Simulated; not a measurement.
**Molecular dynamics, with input and output: BH5S (part 1 of 4)**

BH5S, computed with RKS PBE/def2-SVP.

It belongs to a series of runs on one base structure; here: dynamics from the highest image of the converged band. Figures and captions count atoms from 1; the log counts them from 0 in places.

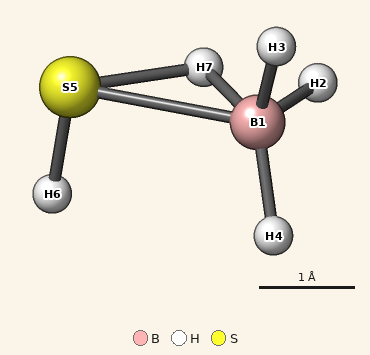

*The starting structure (ball-and-stick view, seen at a tilt; atoms are numbered from 1 in the order of the input).*

Bond lengths as drawn: B–H 1.21 to 1.44 Å, B–S 2.08 Å and H–S 1.36 to 1.56 Å.

Input:
```yaml
crystal:
  periodic: [false, false, false]
  atoms:
    - { symbol: B, position_ang: [-0.026082, -0.211876, 0.08089] }
    - { symbol: H, position_ang: [-0.272262, 0.15334, 1.282] }
    - { symbol: H, position_ang: [1.021136, 0.305064, -0.248721] }
    - { symbol: H, position_ang: [-1.040532, -0.1423, -0.578222] }
    - { symbol: S, position_ang: [0.491054, -2.207663, 0.344132] }
    - { symbol: H, position_ang: [-0.775449, -2.710719, 0.393974] }
    - { symbol: H, position_ang: [0.066137, -1.023047, 1.269247] }
basis:
  gaussian: { orbitals: def2-SVP }
hamiltonian:
  xc: pbe
md:
  timestep: 0.5
  n_steps: 200
  ensemble: nve
  temperature: 100.0
  initial_velocities: maxwell_boltzmann
  seed: 7828
```

Command:
```bash
dft run input.yaml --threads 1 --pin off --max-ram 2048MiB --backend cpu --events-out ev --progress --plain --runs-dir out
```

Log:
```
Engine: dft, x86_64-unknown-linux-gnu
Functional definition: PBE
  parameter kappa = 0.804
  parameter beta = 0.06672455060314922
  exchange = pbe_x(kappa = kappa, mu = beta*pi^2/3)
  correlation = pbe_c(beta = beta)
649 factors; their error is unknown
mean field evaluation 1: about -11578.1020 eV, gradient 3.1e1 eV
mean field evaluation 2: about -11573.9839 eV, gradient 4.5e1 eV
mean field evaluation 4: about -11581.7140 eV, gradient 2.7e0 eV
mean field evaluation 8: about -11581.7113 eV, gradient 2.7e-2 eV
mean field -11581.71129570 eV, -425.6200397509 hartree, gradient 1.1e-5 eV, S^2 0.000000; 0 other end points of the search recorded, 0 dependent functions left out
the calculation of the forces begins
reference -11581.71132302 eV, -425.6200407553 hartree; 13, 13 occupied and 44, 44 virtual orbitals, 649 factors
md step     0: t =     0.00 fs  T =   100.0 K  F+E_penalty+E_count = -11581.71129570 eV  E_kin = 0.064630 eV  conserved = -11581.64666570 eV  (25 SCF iters)
these checks for a lower state are left out or cut short: starts, cluster_reference, orbital_swaps, neighbouring_geometries, increment
649 factors; their error is unknown
mean field evaluation 16: about -11581.7366 eV, gradient 4.1e-1 eV
mean field -11581.71036864 eV, -425.6200056823 hartree, gradient 1.0e-5 eV, S^2 0.000000; 0 other end points of the search recorded, 0 dependent functions left out
the calculation of the forces begins
reference -11581.71039599 eV, -425.6200066875 hartree; 13, 13 occupied and 44, 44 virtual orbitals, 649 factors
md step     1: t =     0.50 fs  T =    98.6 K  F+E_penalty+E_count = -11581.71036864 eV  E_kin = 0.063711 eV  conserved = -11581.64665719 eV  (28 SCF iters)
[... from here on the SCF iterations and repeated set-up lines of each step are left out, up to the last step ...]
md step     2: t =     1.00 fs  T =    94.6 K  F+E_penalty+E_count = -11581.70779758 eV  E_kin = 0.061166 eV  conserved = -11581.64663152 eV  (29 SCF iters)
md step     3: t =     1.50 fs  T =    88.8 K  F+E_penalty+E_count = -11581.70399038 eV  E_kin = 0.057396 eV  conserved = -11581.64659412 eV  (29 SCF iters)
md step     4: t =     2.00 fs  T =    82.0 K  F+E_penalty+E_count = -11581.69953860 eV  E_kin = 0.052985 eV  conserved = -11581.64655324 eV  (28 SCF iters)
md step     5: t =     2.50 fs  T =    75.2 K  F+E_penalty+E_count = -11581.69508766 eV  E_kin = 0.048570 eV  conserved = -11581.64651786 eV  (29 SCF iters)
md step     6: t =     3.00 fs  T =    69.2 K  F+E_penalty+E_count = -11581.69119514 eV  E_kin = 0.044699 eV  conserved = -11581.64649570 eV  (28 SCF iters)
md step     7: t =     3.50 fs  T =    64.6 K  F+E_penalty+E_count = -11581.68821179 eV  E_kin = 0.041721 eV  conserved = -11581.64649075 eV  (29 SCF iters)
md step     8: t =     4.00 fs  T =    61.4 K  F+E_penalty+E_count = -11581.68621770 eV  E_kin = 0.039715 eV  conserved = -11581.64650258 eV  (28 SCF iters)
md step     9: t =     4.50 fs  T =    59.6 K  F+E_penalty+E_count = -11581.68502844 eV  E_kin = 0.038502 eV  conserved = -11581.64652661 eV  (28 SCF iters)
md step    10: t =     5.00 fs  T =    58.3 K  F+E_penalty+E_count = -11581.68426712 eV  E_kin = 0.037712 eV  conserved = -11581.64655557 eV  (28 SCF iters)
md step    11: t =     5.50 fs  T =    57.1 K  F+E_penalty+E_count = -11581.68348010 eV  E_kin = 0.036899 eV  conserved = -11581.64658088 eV  (28 SCF iters)
md step    12: t =     6.00 fs  T =    55.2 K  F+E_penalty+E_count = -11581.68226666 eV  E_kin = 0.035671 eV  conserved = -11581.64659586 eV  (29 SCF iters)
md step    13: t =     6.50 fs  T =    52.3 K  F+E_penalty+E_count = -11581.68038692 eV  E_kin = 0.033790 eV  conserved = -11581.64659651 eV  (28 SCF iters)
md step    14: t =     7.00 fs  T =    48.3 K  F+E_penalty+E_count = -11581.67782620 eV  E_kin = 0.031244 eV  conserved = -11581.64658217 eV  (28 SCF iters)
md step    15: t =     7.50 fs  T =    43.7 K  F+E_penalty+E_count = -11581.67480426 eV  E_kin = 0.028248 eV  conserved = -11581.64655612 eV  (28 SCF iters)
md step    16: t =     8.00 fs  T =    39.0 K  F+E_penalty+E_count = -11581.67172813 eV  E_kin = 0.025204 eV  conserved = -11581.64652384 eV  (27 SCF iters)
md step    17: t =     8.50 fs  T =    35.0 K  F+E_penalty+E_count = -11581.66910397 eV  E_kin = 0.022612 eV  conserved = -11581.64649237 eV  (24 SCF iters)
md step    18: t =     9.00 fs  T =    32.4 K  F+E_penalty+E_count = -11581.66742572 eV  E_kin = 0.020957 eV  conserved = -11581.64646863 eV  (29 SCF iters)
md step    19: t =     9.50 fs  T =    31.9 K  F+E_penalty+E_count = -11581.66706548 eV  E_kin = 0.020608 eV  conserved = -11581.64645797 eV  (29 SCF iters)
md step    20: t =    10.00 fs  T =    33.6 K  F+E_penalty+E_count = -11581.66818916 eV  E_kin = 0.021726 eV  conserved = -11581.64646297 eV  (27 SCF iters)
md step    21: t =    10.50 fs  T =    37.5 K  F+E_penalty+E_count = -11581.67071544 eV  E_kin = 0.024233 eV  conserved = -11581.64648291 eV  (28 SCF iters)
md step    22: t =    11.00 fs  T =    43.0 K  F+E_penalty+E_count = -11581.67432734 eV  E_kin = 0.027813 eV  conserved = -11581.64651389 eV  (28 SCF iters)
md step    23: t =    11.50 fs  T =    49.5 K  F+E_penalty+E_count = -11581.67853380 eV  E_kin = 0.031984 eV  conserved = -11581.64654967 eV  (28 SCF iters)
md step    24: t =    12.00 fs  T =    56.0 K  F+E_penalty+E_count = -11581.68276834 eV  E_kin = 0.036185 eV  conserved = -11581.64658306 eV  (28 SCF iters)
md step    25: t =    12.50 fs  T =    61.7 K  F+E_penalty+E_count = -11581.68650297 eV  E_kin = 0.039896 eV  conserved = -11581.64660743 eV  (28 SCF iters)
md step    26: t =    13.00 fs  T =    66.1 K  F+E_penalty+E_count = -11581.68935345 eV  E_kin = 0.042735 eV  conserved = -11581.64661809 eV  (28 SCF iters)
md step    27: t =    13.50 fs  T =    68.9 K  F+E_penalty+E_count = -11581.69115251 eV  E_kin = 0.044539 eV  conserved = -11581.64661346 eV  (28 SCF iters)
md step    28: t =    14.00 fs  T =    70.2 K  F+E_penalty+E_count = -11581.69197441 eV  E_kin = 0.045379 eV  conserved = -11581.64659546 eV  (27 SCF iters)
md step    29: t =    14.50 fs  T =    70.5 K  F+E_penalty+E_count = -11581.69210456 eV  E_kin = 0.045535 eV  conserved = -11581.64656910 eV  (28 SCF iters)
md step    30: t =    15.00 fs  T =    70.3 K  F+E_penalty+E_count = -11581.69196010 eV  E_kin = 0.045419 eV  conserved = -11581.64654135 eV  (28 SCF iters)
md step    31: t =    15.50 fs  T =    70.3 K  F+E_penalty+E_count = -11581.69198040 eV  E_kin = 0.045461 eV  conserved = -11581.64651935 eV  (28 SCF iters)
md step    32: t =    16.00 fs  T =    71.2 K  F+E_penalty+E_count = -11581.69251493 eV  E_kin = 0.046006 eV  conserved = -11581.64650854 eV  (27 SCF iters)
md step    33: t =    16.50 fs  T =    73.1 K  F+E_penalty+E_count = -11581.69373775 eV  E_kin = 0.047227 eV  conserved = -11581.64651123 eV  (27 SCF iters)
md step    34: t =    17.00 fs  T =    75.9 K  F+E_penalty+E_count = -11581.69561117 eV  E_kin = 0.049085 eV  conserved = -11581.64652615 eV  (27 SCF iters)
md step    35: t =    17.50 fs  T =    79.5 K  F+E_penalty+E_count = -11581.69790628 eV  E_kin = 0.051358 eV  conserved = -11581.64654857 eV  (25 SCF iters)
md step    36: t =    18.00 fs  T =    83.1 K  F+E_penalty+E_count = -11581.70027405 eV  E_kin = 0.053702 eV  conserved = -11581.64657223 eV  (27 SCF iters)
md step    37: t =    18.50 fs  T =    86.3 K  F+E_penalty+E_count = -11581.70234487 eV  E_kin = 0.055754 eV  conserved = -11581.64659058 eV  (27 SCF iters)
md step    38: t =    19.00 fs  T =    88.6 K  F+E_penalty+E_count = -11581.70383174 eV  E_kin = 0.057233 eV  conserved = -11581.64659852 eV  (26 SCF iters)
md step    39: t =    19.50 fs  T =    89.8 K  F+E_penalty+E_count = -11581.70461203 eV  E_kin = 0.058019 eV  conserved = -11581.64659318 eV  (27 SCF iters)
md step    40: t =    20.00 fs  T =    90.0 K  F+E_penalty+E_count = -11581.70477158 eV  E_kin = 0.058197 eV  conserved = -11581.64657482 eV  (27 SCF iters)
md step    41: t =    20.50 fs  T =    89.8 K  F+E_penalty+E_count = -11581.70460206 eV  E_kin = 0.058056 eV  conserved = -11581.64654641 eV  (27 SCF iters)
md step    42: t =    21.00 fs  T =    89.8 K  F+E_penalty+E_count = -11581.70455421 eV  E_kin = 0.058041 eV  conserved = -11581.64651307 eV  (27 SCF iters)
md step    43: t =    21.50 fs  T =    90.8 K  F+E_penalty+E_count = -11581.70515657 eV  E_kin = 0.058676 eV  conserved = -11581.64648107 eV  (27 SCF iters)
md step    44: t =    22.00 fs  T =    93.5 K  F+E_penalty+E_count = -11581.70691611 eV  E_kin = 0.060460 eV  conserved = -11581.64645649 eV  (27 SCF iters)
md step    45: t =    22.50 fs  T =    98.7 K  F+E_penalty+E_count = -11581.71022192 eV  E_kin = 0.063778 eV  conserved = -11581.64644423 eV  (27 SCF iters)
md step    46: t =    23.00 fs  T =   106.5 K  F+E_penalty+E_count = -11581.71527095 eV  E_kin = 0.068825 eV  conserved = -11581.64644619 eV  (27 SCF iters)
md step    47: t =    23.50 fs  T =   116.9 K  F+E_penalty+E_count = -11581.72203514 eV  E_kin = 0.075573 eV  conserved = -11581.64646164 eV  (26 SCF iters)
md step    48: t =    24.00 fs  T =   129.6 K  F+E_penalty+E_count = -11581.73027451 eV  E_kin = 0.083788 eV  conserved = -11581.64648693 eV  (27 SCF iters)
md step    49: t =    24.50 fs  T =   144.0 K  F+E_penalty+E_count = -11581.73959563 eV  E_kin = 0.093079 eV  conserved = -11581.64651636 eV  (27 SCF iters)
md step    50: t =    25.00 fs  T =   159.4 K  F+E_penalty+E_count = -11581.74954168 eV  E_kin = 0.102998 eV  conserved = -11581.64654353 eV  (27 SCF iters)
md step    51: t =    25.50 fs  T =   175.0 K  F+E_penalty+E_count = -11581.75969431 eV  E_kin = 0.113132 eV  conserved = -11581.64656267 eV  (27 SCF iters)
md step    52: t =    26.00 fs  T =   190.6 K  F+E_penalty+E_count = -11581.76976444 eV  E_kin = 0.123194 eV  conserved = -11581.64657005 eV  (27 SCF iters)
md step    53: t =    26.50 fs  T =   205.9 K  F+E_penalty+E_count = -11581.77965128 eV  E_kin = 0.133086 eV  conserved = -11581.64656483 eV  (27 SCF iters)
md step    54: t =    27.00 fs  T =   221.1 K  F+E_penalty+E_count = -11581.78945521 eV  E_kin = 0.142906 eV  conserved = -11581.64654935 eV  (24 SCF iters)
md step    55: t =    27.50 fs  T =   236.6 K  F+E_penalty+E_count = -11581.79944058 eV  E_kin = 0.152912 eV  conserved = -11581.64652876 eV  (27 SCF iters)
md step    56: t =    28.00 fs  T =   252.9 K  F+E_penalty+E_count = -11581.80995550 eV  E_kin = 0.163446 eV  conserved = -11581.64650938 eV  (26 SCF iters)
md step    57: t =    28.50 fs  T =   270.5 K  F+E_penalty+E_count = -11581.82132969 eV  E_kin = 0.174832 eV  conserved = -11581.64649769 eV  (26 SCF iters)
md step    58: t =    29.00 fs  T =   289.8 K  F+E_penalty+E_count = -11581.83377470 eV  E_kin = 0.187277 eV  conserved = -11581.64649788 eV  (24 SCF iters)
md step    59: t =    29.50 fs  T =   310.7 K  F+E_penalty+E_count = -11581.84731552 eV  E_kin = 0.200804 eV  conserved = -11581.64651125 eV  (25 SCF iters)
md step    60: t =    30.00 fs  T =   333.0 K  F+E_penalty+E_count = -11581.86177038 eV  E_kin = 0.215235 eV  conserved = -11581.64653557 eV  (25 SCF iters)
md step    61: t =    30.50 fs  T =   356.2 K  F+E_penalty+E_count = -11581.87678407 eV  E_kin = 0.230218 eV  conserved = -11581.64656593 eV  (24 SCF iters)
md step    62: t =    31.00 fs  T =   379.6 K  F+E_penalty+E_count = -11581.89190386 eV  E_kin = 0.245308 eV  conserved = -11581.64659605 eV  (24 SCF iters)
md step    63: t =    31.50 fs  T =   402.4 K  F+E_penalty+E_count = -11581.90667671 eV  E_kin = 0.260057 eV  conserved = -11581.64662000 eV  (24 SCF iters)
md step    64: t =    32.00 fs  T =   424.1 K  F+E_penalty+E_count = -11581.92074272 eV  E_kin = 0.274109 eV  conserved = -11581.64663347 eV  (24 SCF iters)
md step    65: t =    32.50 fs  T =   444.5 K  F+E_penalty+E_count = -11581.93390339 eV  E_kin = 0.287269 eV  conserved = -11581.64663467 eV  (24 SCF iters)
md step    66: t =    33.00 fs  T =   463.4 K  F+E_penalty+E_count = -11581.94615110 eV  E_kin = 0.299526 eV  conserved = -11581.64662461 eV  (24 SCF iters)
md step    67: t =    33.50 fs  T =   481.3 K  F+E_penalty+E_count = -11581.95765456 eV  E_kin = 0.311048 eV  conserved = -11581.64660690 eV  (24 SCF iters)
md step    68: t =    34.00 fs  T =   498.4 K  F+E_penalty+E_count = -11581.96870368 eV  E_kin = 0.322117 eV  conserved = -11581.64658691 eV  (25 SCF iters)
md step    69: t =    34.50 fs  T =   515.3 K  F+E_penalty+E_count = -11581.97962512 eV  E_kin = 0.333054 eV  conserved = -11581.64657141 eV  (25 SCF iters)
md step    70: t =    35.00 fs  T =   532.4 K  F+E_penalty+E_count = -11581.99068332 eV  E_kin = 0.344117 eV  conserved = -11581.64656600 eV  (25 SCF iters)
md step    71: t =    35.50 fs  T =   549.9 K  F+E_penalty+E_count = -11582.00199282 eV  E_kin = 0.355418 eV  conserved = -11581.64657453 eV  (25 SCF iters)
md step    72: t =    36.00 fs  T =   567.6 K  F+E_penalty+E_count = -11582.01346021 eV  E_kin = 0.366862 eV  conserved = -11581.64659788 eV  (25 SCF iters)
md step    73: t =    36.50 fs  T =   585.1 K  F+E_penalty+E_count = -11582.02477199 eV  E_kin = 0.378138 eV  conserved = -11581.64663373 eV  (25 SCF iters)
md step    74: t =    37.00 fs  T =   601.5 K  F+E_penalty+E_count = -11582.03543287 eV  E_kin = 0.388756 eV  conserved = -11581.64667679 eV  (24 SCF iters)
md step    75: t =    37.50 fs  T =   616.0 K  F+E_penalty+E_count = -11582.04484913 eV  E_kin = 0.398129 eV  conserved = -11581.64671974 eV  (26 SCF iters)
md step    76: t =    38.00 fs  T =   627.7 K  F+E_penalty+E_count = -11582.05244166 eV  E_kin = 0.405687 eV  conserved = -11581.64675480 eV  (25 SCF iters)
md step    77: t =    38.50 fs  T =   635.9 K  F+E_penalty+E_count = -11582.05776347 eV  E_kin = 0.410988 eV  conserved = -11581.64677567 eV  (25 SCF iters)
md step    78: t =    39.00 fs  T =   640.3 K  F+E_penalty+E_count = -11582.06059274 eV  E_kin = 0.413813 eV  conserved = -11581.64677928 eV  (26 SCF iters)
md step    79: t =    39.50 fs  T =   640.9 K  F+E_penalty+E_count = -11582.06097720 eV  E_kin = 0.414211 eV  conserved = -11581.64676618 eV  (25 SCF iters)
md step    80: t =    40.00 fs  T =   638.2 K  F+E_penalty+E_count = -11582.05922018 eV  E_kin = 0.412480 eV  conserved = -11581.64674053 eV  (25 SCF iters)
md step    81: t =    40.50 fs  T =   633.0 K  F+E_penalty+E_count = -11582.05581018 eV  E_kin = 0.409101 eV  conserved = -11581.64670919 eV  (25 SCF iters)
md step    82: t =    41.00 fs  T =   626.1 K  F+E_penalty+E_count = -11582.05130947 eV  E_kin = 0.404629 eV  conserved = -11581.64668008 eV  (25 SCF iters)
md step    83: t =    41.50 fs  T =   618.2 K  F+E_penalty+E_count = -11582.04622727 eV  E_kin = 0.399567 eV  conserved = -11581.64665996 eV  (25 SCF iters)
md step    84: t =    42.00 fs  T =   610.0 K  F+E_penalty+E_count = -11582.04091004 eV  E_kin = 0.394257 eV  conserved = -11581.64665325 eV  (25 SCF iters)
md step    85: t =    42.50 fs  T =   601.6 K  F+E_penalty+E_count = -11582.03547441 eV  E_kin = 0.388814 eV  conserved = -11581.64666016 eV  (25 SCF iters)
md step    86: t =    43.00 fs  T =   592.8 K  F+E_penalty+E_count = -11582.02980150 eV  E_kin = 0.383124 eV  conserved = -11581.64667756 eV  (25 SCF iters)
md step    87: t =    43.50 fs  T =   583.1 K  F+E_penalty+E_count = -11582.02358753 eV  E_kin = 0.376888 eV  conserved = -11581.64669948 eV  (25 SCF iters)
md step    88: t =    44.00 fs  T =   572.1 K  F+E_penalty+E_count = -11582.01643689 eV  E_kin = 0.369718 eV  conserved = -11581.64671920 eV  (24 SCF iters)
md step    89: t =    44.50 fs  T =   558.9 K  F+E_penalty+E_count = -11582.00797118 eV  E_kin = 0.361241 eV  conserved = -11581.64673054 eV  (24 SCF iters)
md step    90: t =    45.00 fs  T =   543.4 K  F+E_penalty+E_count = -11581.99792990 eV  E_kin = 0.351201 eV  conserved = -11581.64672920 eV  (24 SCF iters)
md step    91: t =    45.50 fs  T =   525.3 K  F+E_penalty+E_count = -11581.98624239 eV  E_kin = 0.339529 eV  conserved = -11581.64671338 eV  (24 SCF iters)
md step    92: t =    46.00 fs  T =   505.0 K  F+E_penalty+E_count = -11581.97306029 eV  E_kin = 0.326376 eV  conserved = -11581.64668407 eV  (24 SCF iters)
md step    93: t =    46.50 fs  T =   482.9 K  F+E_penalty+E_count = -11581.95874719 eV  E_kin = 0.312103 eV  conserved = -11581.64664445 eV  (23 SCF iters)
md step    94: t =    47.00 fs  T =   459.9 K  F+E_penalty+E_count = -11581.94383027 eV  E_kin = 0.297230 eV  conserved = -11581.64659984 eV  (24 SCF iters)
md step    95: t =    47.50 fs  T =   436.9 K  F+E_penalty+E_count = -11581.92892048 eV  E_kin = 0.282364 eV  conserved = -11581.64655659 eV  (24 SCF iters)
md step    96: t =    48.00 fs  T =   414.8 K  F+E_penalty+E_count = -11581.91461525 eV  E_kin = 0.268094 eV  conserved = -11581.64652110 eV  (24 SCF iters)
md step    97: t =    48.50 fs  T =   394.4 K  F+E_penalty+E_count = -11581.90140104 eV  E_kin = 0.254903 eV  conserved = -11581.64649849 eV  (24 SCF iters)
md step    98: t =    49.00 fs  T =   376.1 K  F+E_penalty+E_count = -11581.88957577 eV  E_kin = 0.243084 eV  conserved = -11581.64649138 eV  (24 SCF iters)
md step    99: t =    49.50 fs  T =   360.1 K  F+E_penalty+E_count = -11581.87920994 eV  E_kin = 0.232711 eV  conserved = -11581.64649917 eV  (24 SCF iters)
md step   100: t =    50.00 fs  T =   346.0 K  F+E_penalty+E_count = -11581.87015693 eV  E_kin = 0.223639 eV  conserved = -11581.64651806 eV  (23 SCF iters)
md step   101: t =    50.50 fs  T =   333.5 K  F+E_penalty+E_count = -11581.86211266 eV  E_kin = 0.215571 eV  conserved = -11581.64654182 eV  (25 SCF iters)
md step   102: t =    51.00 fs  T =   322.1 K  F+E_penalty+E_count = -11581.85471145 eV  E_kin = 0.208148 eV  conserved = -11581.64656332 eV  (25 SCF iters)
md step   103: t =    51.50 fs  T =   311.1 K  F+E_penalty+E_count = -11581.84763460 eV  E_kin = 0.201058 eV  conserved = -11581.64657650 eV  (24 SCF iters)
md step   104: t =    52.00 fs  T =   300.4 K  F+E_penalty+E_count = -11581.84070304 eV  E_kin = 0.194125 eV  conserved = -11581.64657778 eV  (25 SCF iters)
md step   105: t =    52.50 fs  T =   289.9 K  F+E_penalty+E_count = -11581.83392909 eV  E_kin = 0.187362 eV  conserved = -11581.64656719 eV  (25 SCF iters)
md step   106: t =    53.00 fs  T =   280.0 K  F+E_penalty+E_count = -11581.82751204 eV  E_kin = 0.180964 eV  conserved = -11581.64654838 eV  (24 SCF iters)
md step   107: t =    53.50 fs  T =   271.2 K  F+E_penalty+E_count = -11581.82177781 eV  E_kin = 0.175250 eV  conserved = -11581.64652763 eV  (25 SCF iters)
md step   108: t =    54.00 fs  T =   263.9 K  F+E_penalty+E_count = -11581.81707910 eV  E_kin = 0.170567 eV  conserved = -11581.64651206 eV  (25 SCF iters)
```

Timing: the PBE/def2-SVP dynamics run behind this (7 atoms in its input) needed 99 s (wall time) on one thread of Intel Xeon 6975P-C (Granite Rapids), with a peak memory of 0.13 GiB. The host was shared, so the time is rough. The program was a development build.
